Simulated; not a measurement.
BSiNH₅F: molecular dynamics (part 1 of 3)

The run: molecular dynamics of BSiNH₅F. Method and program: UKS BHLYP-D4/6-31G*.

It belongs to a series of runs on one base structure; here: dynamics from the highest image of the converged band. Figures and captions count atoms from 1; the log counts them from 0 in places.

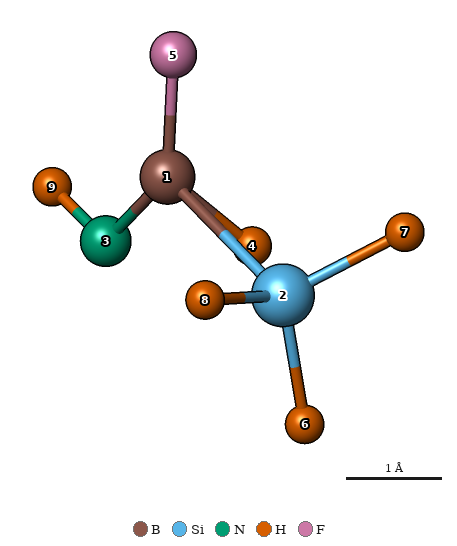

*The structure as given in the input (ball-and-stick view, seen at a tilt; atoms are numbered from 1 in the order of the input).*

Bond lengths as drawn: B–F 1.34 Å, B–H 1.28 Å, B–N 1.35 Å, B–Si 2.14 Å, H–N 1.02 Å and H–Si 1.47 to 1.48 Å.

**The input**
```yaml
crystal:
  periodic: [false, false, false]
  atoms:
    - { symbol: B, position_ang: [-0.655978, -0.346891, -0.528012] }
    - { symbol: Si, position_ang: [0.530974, 0.823465, 0.811642] }
    - { symbol: "N", position_ang: [-0.256644, -1.636802, -0.619517] }
    - { symbol: H, position_ang: [0.609938, -0.300476, -0.726334] }
    - { symbol: F, position_ang: [-1.633897, 0.377874, -1.088725] }
    - { symbol: H, position_ang: [1.793194, 0.196269, 1.233097] }
    - { symbol: H, position_ang: [0.785194, 2.154005, 0.233962] }
    - { symbol: H, position_ang: [-0.389163, 0.946272, 1.958236] }
    - { symbol: H, position_ang: [-0.783518, -2.213515, -1.274449] }
magnetization:
  spin_polarized: true
basis:
  gaussian: { orbitals: "6-31G*" }
hamiltonian:
  xc: { name: BHLYP }
  dispersion: d4
md:
  timestep: 0.5
  n_steps: 200
  ensemble: nve
  temperature: 100.0
  initial_velocities: maxwell_boltzmann
  seed: 8654
```

Machine: 2 threads of Intel Xeon (Sapphire Rapids), 16 GiB of memory available, shared host.

Launch command:
```bash
dft run input.yaml --threads 2 --pin off --max-ram 3072MiB --backend cpu --events-out ev --progress --plain --runs-dir out
```

**What the program printed**
```
Engine: dft, x86_64-unknown-linux-gnu
Functional definition: BHLYP
  parameter a = 0.5
  exchange = (1 - a)*b88_x + a*exact_x
  correlation = lyp_c
800 factors; integrals over basis functions are off by at most 6.4e-4 eV
mean field evaluation 1: about -12833.0754 eV, gradient 3.5e1 eV
mean field evaluation 2: about -12828.4085 eV, gradient 4.6e1 eV
mean field evaluation 4: about -12838.0673 eV, gradient 2.8e0 eV
mean field evaluation 8: about -12838.1379 eV, gradient 2.2e-1 eV
mean field evaluation 16: about -12838.1382 eV, gradient 4.9e-5 eV
mean field -12838.13817720 eV, -471.7928760096 hartree, gradient 1.3e-5 eV, S^2 0.000000; 1 other end points of the search recorded, 0 dependent functions left out
the calculation of the forces begins
reference -12838.13832442 eV, -471.7928814197 hartree; 20, 20 occupied and 54, 54 virtual orbitals, 800 factors
md step     0: t =     0.00 fs  T =   100.0 K  F+E_penalty+E_count = -12838.31817518 eV  E_kin = 0.090482 eV  conserved = -12838.22769318 eV  (44 SCF iters)
these checks for a lower state are left out or cut short: starts, cluster_reference, orbital_swaps, neighbouring_geometries, increment
800 factors; integrals over basis functions are off by at most 6.4e-4 eV
mean field -12838.13548030 eV, -471.7927769003 hartree, gradient 2.0e-5 eV, S^2 0.000000; 0 other end points of the search recorded, 0 dependent functions left out
the calculation of the forces begins
reference -12838.13562750 eV, -471.7927823097 hartree; 20, 20 occupied and 54, 54 virtual orbitals, 800 factors
md step     1: t =     0.50 fs  T =    97.0 K  F+E_penalty+E_count = -12838.31537125 eV  E_kin = 0.087745 eV  conserved = -12838.22762652 eV  (32 SCF iters)
[... from here on the SCF iterations and repeated set-up lines of each step are left out, up to the last step ...]
md step     2: t =     1.00 fs  T =    88.9 K  F+E_penalty+E_count = -12838.30788969 eV  E_kin = 0.080405 eV  conserved = -12838.22748430 eV  (32 SCF iters)
md step     3: t =     1.50 fs  T =    78.0 K  F+E_penalty+E_count = -12838.29791496 eV  E_kin = 0.070595 eV  conserved = -12838.22732026 eV  (32 SCF iters)
md step     4: t =     2.00 fs  T =    67.2 K  F+E_penalty+E_count = -12838.28800573 eV  E_kin = 0.060821 eV  conserved = -12838.22718476 eV  (32 SCF iters)
md step     5: t =     2.50 fs  T =    58.8 K  F+E_penalty+E_count = -12838.28029180 eV  E_kin = 0.053179 eV  conserved = -12838.22711296 eV  (32 SCF iters)
md step     6: t =     3.00 fs  T =    53.9 K  F+E_penalty+E_count = -12838.27590538 eV  E_kin = 0.048785 eV  conserved = -12838.22711993 eV  (32 SCF iters)
md step     7: t =     3.50 fs  T =    52.5 K  F+E_penalty+E_count = -12838.27473861 eV  E_kin = 0.047540 eV  conserved = -12838.22719866 eV  (32 SCF iters)
md step     8: t =     4.00 fs  T =    53.3 K  F+E_penalty+E_count = -12838.27556112 eV  E_kin = 0.048241 eV  conserved = -12838.22732031 eV  (33 SCF iters)
md step     9: t =     4.50 fs  T =    54.2 K  F+E_penalty+E_count = -12838.27649128 eV  E_kin = 0.049053 eV  conserved = -12838.22743800 eV  (32 SCF iters)
md step    10: t =     5.00 fs  T =    53.3 K  F+E_penalty+E_count = -12838.27574403 eV  E_kin = 0.048245 eV  conserved = -12838.22749876 eV  (32 SCF iters)
md step    11: t =     5.50 fs  T =    49.7 K  F+E_penalty+E_count = -12838.27244589 eV  E_kin = 0.044978 eV  conserved = -12838.22746762 eV  (33 SCF iters)
md step    12: t =     6.00 fs  T =    44.0 K  F+E_penalty+E_count = -12838.26714933 eV  E_kin = 0.039796 eV  conserved = -12838.22735321 eV  (32 SCF iters)
md step    13: t =     6.50 fs  T =    38.1 K  F+E_penalty+E_count = -12838.26166484 eV  E_kin = 0.034449 eV  conserved = -12838.22721626 eV  (33 SCF iters)
md step    14: t =     7.00 fs  T =    34.2 K  F+E_penalty+E_count = -12838.25811558 eV  E_kin = 0.030975 eV  conserved = -12838.22714066 eV  (32 SCF iters)
md step    15: t =     7.50 fs  T =    33.7 K  F+E_penalty+E_count = -12838.25766927 eV  E_kin = 0.030492 eV  conserved = -12838.22717732 eV  (31 SCF iters)
md step    16: t =     8.00 fs  T =    35.9 K  F+E_penalty+E_count = -12838.25977840 eV  E_kin = 0.032473 eV  conserved = -12838.22730492 eV  (31 SCF iters)
md step    17: t =     8.50 fs  T =    38.7 K  F+E_penalty+E_count = -12838.26249826 eV  E_kin = 0.035054 eV  conserved = -12838.22744450 eV  (32 SCF iters)
md step    18: t =     9.00 fs  T =    40.0 K  F+E_penalty+E_count = -12838.26366954 eV  E_kin = 0.036154 eV  conserved = -12838.22751533 eV  (32 SCF iters)
md step    19: t =     9.50 fs  T =    38.3 K  F+E_penalty+E_count = -12838.26215331 eV  E_kin = 0.034671 eV  conserved = -12838.22748196 eV  (31 SCF iters)
md step    20: t =    10.00 fs  T =    34.3 K  F+E_penalty+E_count = -12838.25839775 eV  E_kin = 0.031033 eV  conserved = -12838.22736505 eV  (31 SCF iters)
md step    21: t =    10.50 fs  T =    29.8 K  F+E_penalty+E_count = -12838.25415874 eV  E_kin = 0.026940 eV  conserved = -12838.22721861 eV  (31 SCF iters)
md step    22: t =    11.00 fs  T =    27.2 K  F+E_penalty+E_count = -12838.25168398 eV  E_kin = 0.024583 eV  conserved = -12838.22710071 eV  (31 SCF iters)
md step    23: t =    11.50 fs  T =    28.5 K  F+E_penalty+E_count = -12838.25280515 eV  E_kin = 0.025752 eV  conserved = -12838.22705300 eV  (31 SCF iters)
md step    24: t =    12.00 fs  T =    34.5 K  F+E_penalty+E_count = -12838.25826847 eV  E_kin = 0.031176 eV  conserved = -12838.22709226 eV  (31 SCF iters)
md step    25: t =    12.50 fs  T =    44.5 K  F+E_penalty+E_count = -12838.26745435 eV  E_kin = 0.040244 eV  conserved = -12838.22720995 eV  (31 SCF iters)
md step    26: t =    13.00 fs  T =    56.5 K  F+E_penalty+E_count = -12838.27850705 eV  E_kin = 0.051132 eV  conserved = -12838.22737507 eV  (31 SCF iters)
md step    27: t =    13.50 fs  T =    67.7 K  F+E_penalty+E_count = -12838.28882995 eV  E_kin = 0.061290 eV  conserved = -12838.22753994 eV  (42 SCF iters)
md step    28: t =    14.00 fs  T =    75.4 K  F+E_penalty+E_count = -12838.29585396 eV  E_kin = 0.068205 eV  conserved = -12838.22764866 eV  (30 SCF iters)
md step    29: t =    14.50 fs  T =    77.7 K  F+E_penalty+E_count = -12838.29791728 eV  E_kin = 0.070262 eV  conserved = -12838.22765480 eV  (30 SCF iters)
md step    30: t =    15.00 fs  T =    74.5 K  F+E_penalty+E_count = -12838.29497305 eV  E_kin = 0.067428 eV  conserved = -12838.22754525 eV  (44 SCF iters)
md step    31: t =    15.50 fs  T =    67.9 K  F+E_penalty+E_count = -12838.28876118 eV  E_kin = 0.061403 eV  conserved = -12838.22735855 eV  (31 SCF iters)
md step    32: t =    16.00 fs  T =    60.8 K  F+E_penalty+E_count = -12838.28218899 eV  E_kin = 0.055012 eV  conserved = -12838.22717682 eV  (30 SCF iters)
md step    33: t =    16.50 fs  T =    56.3 K  F+E_penalty+E_count = -12838.27806637 eV  E_kin = 0.050983 eV  conserved = -12838.22708386 eV  (30 SCF iters)
md step    34: t =    17.00 fs  T =    56.1 K  F+E_penalty+E_count = -12838.27783581 eV  E_kin = 0.050723 eV  conserved = -12838.22711289 eV  (30 SCF iters)
md step    35: t =    17.50 fs  T =    59.5 K  F+E_penalty+E_count = -12838.28107141 eV  E_kin = 0.053846 eV  conserved = -12838.22722562 eV  (30 SCF iters)
md step    36: t =    18.00 fs  T =    64.9 K  F+E_penalty+E_count = -12838.28604344 eV  E_kin = 0.058701 eV  conserved = -12838.22734279 eV  (30 SCF iters)
md step    37: t =    18.50 fs  T =    70.2 K  F+E_penalty+E_count = -12838.29091137 eV  E_kin = 0.063515 eV  conserved = -12838.22739653 eV  (30 SCF iters)
md step    38: t =    19.00 fs  T =    74.5 K  F+E_penalty+E_count = -12838.29477608 eV  E_kin = 0.067413 eV  conserved = -12838.22736266 eV  (31 SCF iters)
md step    39: t =    19.50 fs  T =    78.3 K  F+E_penalty+E_count = -12838.29808905 eV  E_kin = 0.070830 eV  conserved = -12838.22725874 eV  (31 SCF iters)
md step    40: t =    20.00 fs  T =    83.2 K  F+E_penalty+E_count = -12838.30241733 eV  E_kin = 0.075295 eV  conserved = -12838.22712212 eV  (31 SCF iters)
md step    41: t =    20.50 fs  T =    91.6 K  F+E_penalty+E_count = -12838.30987899 eV  E_kin = 0.082891 eV  conserved = -12838.22698790 eV  (31 SCF iters)
md step    42: t =    21.00 fs  T =   105.8 K  F+E_penalty+E_count = -12838.32259027 eV  E_kin = 0.095714 eV  conserved = -12838.22687619 eV  (31 SCF iters)
md step    43: t =    21.50 fs  T =   127.7 K  F+E_penalty+E_count = -12838.34233776 eV  E_kin = 0.115550 eV  conserved = -12838.22678744 eV  (31 SCF iters)
md step    44: t =    22.00 fs  T =   159.0 K  F+E_penalty+E_count = -12838.37055923 eV  E_kin = 0.143856 eV  conserved = -12838.22670318 eV  (31 SCF iters)
md step    45: t =    22.50 fs  T =   201.2 K  F+E_penalty+E_count = -12838.40863697 eV  E_kin = 0.182050 eV  conserved = -12838.22658651 eV  (30 SCF iters, 3 dispersion substeps)
md step    46: t =    23.00 fs  T =   256.5 K  F+E_penalty+E_count = -12838.45847744 eV  E_kin = 0.232088 eV  conserved = -12838.22638924 eV  (35 SCF iters, 3 dispersion substeps)
md step    47: t =    23.50 fs  T =   328.5 K  F+E_penalty+E_count = -12838.52330075 eV  E_kin = 0.297239 eV  conserved = -12838.22606172 eV  (34 SCF iters, 3 dispersion substeps)
md step    48: t =    24.00 fs  T =   423.2 K  F+E_penalty+E_count = -12838.60846833 eV  E_kin = 0.382893 eV  conserved = -12838.22557503 eV  (34 SCF iters, 3 dispersion substeps)
md step    49: t =    24.50 fs  T =   549.3 K  F+E_penalty+E_count = -12838.72200594 eV  E_kin = 0.497041 eV  conserved = -12838.22496465 eV  (34 SCF iters, 3 dispersion substeps)
md step    50: t =    25.00 fs  T =   718.1 K  F+E_penalty+E_count = -12838.87417594 eV  E_kin = 0.649794 eV  conserved = -12838.22438230 eV  (34 SCF iters, 3 dispersion substeps)
md step    51: t =    25.50 fs  T =   940.6 K  F+E_penalty+E_count = -12839.07524329 eV  E_kin = 0.851103 eV  conserved = -12838.22414072 eV  (33 SCF iters, 3 dispersion substeps)
md step    52: t =    26.00 fs  T =  1222.6 K  F+E_penalty+E_count = -12839.33093390 eV  E_kin = 1.106233 eV  conserved = -12838.22470109 eV  (33 SCF iters, 3 dispersion substeps)
md step    53: t =    26.50 fs  T =  1557.7 K  F+E_penalty+E_count = -12839.63599350 eV  E_kin = 1.409451 eV  conserved = -12838.22654210 eV  (32 SCF iters, 3 dispersion substeps)
md step    54: t =    27.00 fs  T =  1920.7 K  F+E_penalty+E_count = -12839.96767438 eV  E_kin = 1.737854 eV  conserved = -12838.22982084 eV  (28 SCF iters, 3 dispersion substeps)
md step    55: t =    27.50 fs  T =  2265.8 K  F+E_penalty+E_count = -12840.28389717 eV  E_kin = 2.050115 eV  conserved = -12838.23378204 eV  (32 SCF iters, 3 dispersion substeps)
md step    56: t =    28.00 fs  T =  2539.9 K  F+E_penalty+E_count = -12840.53433946 eV  E_kin = 2.298110 eV  conserved = -12838.23622981 eV  (32 SCF iters, 5 dispersion substeps)
md step    57: t =    28.50 fs  T =  2714.1 K  F+E_penalty+E_count = -12840.69032145 eV  E_kin = 2.455754 eV  conserved = -12838.23456722 eV  (32 SCF iters, 5 dispersion substeps)
md step    58: t =    29.00 fs  T =  2813.7 K  F+E_penalty+E_count = -12840.77580593 eV  E_kin = 2.545936 eV  conserved = -12838.22986981 eV  (31 SCF iters, 5 dispersion substeps)
md step    59: t =    29.50 fs  T =  2896.5 K  F+E_penalty+E_count = -12840.84913073 eV  E_kin = 2.620783 eV  conserved = -12838.22834730 eV  (31 SCF iters, 5 dispersion substeps)
md step    60: t =    30.00 fs  T =  2979.5 K  F+E_penalty+E_count = -12840.92843892 eV  E_kin = 2.695924 eV  conserved = -12838.23251538 eV  (30 SCF iters, 5 dispersion substeps)
md step    61: t =    30.50 fs  T =  3012.7 K  F+E_penalty+E_count = -12840.96277863 eV  E_kin = 2.725925 eV  conserved = -12838.23685396 eV  (32 SCF iters, 5 dispersion substeps)
md step    62: t =    31.00 fs  T =  2940.8 K  F+E_penalty+E_count = -12840.89791689 eV  E_kin = 2.660890 eV  conserved = -12838.23702692 eV  (32 SCF iters, 5 dispersion substeps)
md step    63: t =    31.50 fs  T =  2761.1 K  F+E_penalty+E_count = -12840.73254007 eV  E_kin = 2.498344 eV  conserved = -12838.23419651 eV  (32 SCF iters, 5 dispersion substeps)
md step    64: t =    32.00 fs  T =  2515.4 K  F+E_penalty+E_count = -12840.50685831 eV  E_kin = 2.275961 eV  conserved = -12838.23089771 eV  (32 SCF iters, 5 dispersion substeps)
md step    65: t =    32.50 fs  T =  2255.2 K  F+E_penalty+E_count = -12840.26894944 eV  E_kin = 2.040511 eV  conserved = -12838.22843847 eV  (33 SCF iters, 5 dispersion substeps)
md step    66: t =    33.00 fs  T =  2021.0 K  F+E_penalty+E_count = -12840.05565125 eV  E_kin = 1.828662 eV  conserved = -12838.22698963 eV  (33 SCF iters, 5 dispersion substeps)
md step    67: t =    33.50 fs  T =  1837.9 K  F+E_penalty+E_count = -12839.88925631 eV  E_kin = 1.662980 eV  conserved = -12838.22627628 eV  (33 SCF iters, 5 dispersion substeps)
md step    68: t =    34.00 fs  T =  1718.6 K  F+E_penalty+E_count = -12839.78101021 eV  E_kin = 1.555022 eV  conserved = -12838.22598868 eV  (33 SCF iters, 5 dispersion substeps)
md step    69: t =    34.50 fs  T =  1668.4 K  F+E_penalty+E_count = -12839.73548897 eV  E_kin = 1.509562 eV  conserved = -12838.22592666 eV  (34 SCF iters, 5 dispersion substeps)
md step    70: t =    35.00 fs  T =  1688.4 K  F+E_penalty+E_count = -12839.75368809 eV  E_kin = 1.527670 eV  conserved = -12838.22601841 eV  (32 SCF iters, 5 dispersion substeps)
md step    71: t =    35.50 fs  T =  1777.2 K  F+E_penalty+E_count = -12839.83430512 eV  E_kin = 1.608008 eV  conserved = -12838.22629669 eV  (32 SCF iters, 5 dispersion substeps)
md step    72: t =    36.00 fs  T =  1930.2 K  F+E_penalty+E_count = -12839.97333422 eV  E_kin = 1.746455 eV  conserved = -12838.22687901 eV  (29 SCF iters, 5 dispersion substeps)
md step    73: t =    36.50 fs  T =  2137.7 K  F+E_penalty+E_count = -12840.16220119 eV  E_kin = 1.934218 eV  conserved = -12838.22798325 eV  (32 SCF iters, 5 dispersion substeps)
md step    74: t =    37.00 fs  T =  2381.1 K  F+E_penalty+E_count = -12840.38439490 eV  E_kin = 2.154444 eV  conserved = -12838.22995069 eV  (32 SCF iters, 5 dispersion substeps)
md step    75: t =    37.50 fs  T =  2627.5 K  F+E_penalty+E_count = -12840.61057777 eV  E_kin = 2.377449 eV  conserved = -12838.23312852 eV  (32 SCF iters, 5 dispersion substeps)
md step    76: t =    38.00 fs  T =  2826.0 K  F+E_penalty+E_count = -12840.79425521 eV  E_kin = 2.556982 eV  conserved = -12838.23727324 eV  (31 SCF iters, 5 dispersion substeps)
md step    77: t =    38.50 fs  T =  2914.3 K  F+E_penalty+E_count = -12840.87714021 eV  E_kin = 2.636955 eV  conserved = -12838.24018536 eV  (31 SCF iters, 5 dispersion substeps)
md step    78: t =    39.00 fs  T =  2857.6 K  F+E_penalty+E_count = -12840.82259853 eV  E_kin = 2.585574 eV  conserved = -12838.23702463 eV  (31 SCF iters, 5 dispersion substeps)
md step    79: t =    39.50 fs  T =  2712.5 K  F+E_penalty+E_count = -12840.68001614 eV  E_kin = 2.454301 eV  conserved = -12838.22571471 eV  (31 SCF iters, 5 dispersion substeps)
md step    80: t =    40.00 fs  T =  2634.5 K  F+E_penalty+E_count = -12840.60072202 eV  E_kin = 2.383761 eV  conserved = -12838.21696080 eV  (30 SCF iters, 5 dispersion substeps)
md step    81: t =    40.50 fs  T =  2731.9 K  F+E_penalty+E_count = -12840.69505860 eV  E_kin = 2.471910 eV  conserved = -12838.22314882 eV  (31 SCF iters, 5 dispersion substeps)
md step    82: t =    41.00 fs  T =  2927.2 K  F+E_penalty+E_count = -12840.88433994 eV  E_kin = 2.648631 eV  conserved = -12838.23570866 eV  (31 SCF iters, 5 dispersion substeps)
md step    83: t =    41.50 fs  T =  3052.4 K  F+E_penalty+E_count = -12841.00295720 eV  E_kin = 2.761879 eV  conserved = -12838.24107831 eV  (31 SCF iters, 5 dispersion substeps)
md step    84: t =    42.00 fs  T =  3020.9 K  F+E_penalty+E_count = -12840.97227635 eV  E_kin = 2.733346 eV  conserved = -12838.23893026 eV  (31 SCF iters, 5 dispersion substeps)
md step    85: t =    42.50 fs  T =  2854.8 K  F+E_penalty+E_count = -12840.81742982 eV  E_kin = 2.583052 eV  conserved = -12838.23437771 eV  (31 SCF iters, 5 dispersion substeps)
md step    86: t =    43.00 fs  T =  2621.1 K  F+E_penalty+E_count = -12840.60209172 eV  E_kin = 2.371644 eV  conserved = -12838.23044742 eV  (31 SCF iters, 5 dispersion substeps)
md step    87: t =    43.50 fs  T =  2382.7 K  F+E_penalty+E_count = -12840.38385941 eV  E_kin = 2.155918 eV  conserved = -12838.22794145 eV  (32 SCF iters, 5 dispersion substeps)
md step    88: t =    44.00 fs  T =  2181.1 K  F+E_penalty+E_count = -12840.20028050 eV  E_kin = 1.973460 eV  conserved = -12838.22682077 eV  (33 SCF iters, 5 dispersion substeps)
md step    89: t =    44.50 fs  T =  2035.4 K  F+E_penalty+E_count = -12840.06838147 eV  E_kin = 1.841637 eV  conserved = -12838.22674403 eV  (33 SCF iters, 5 dispersion substeps)
```

Timing: the BHLYP-D4/6-31G* dynamics run behind this (9 atoms in its input) needed 5.7 min of wall time on 2 threads of Intel Xeon Platinum 8488C (Sapphire Rapids). The machine was shared with other jobs. The program was a development build.
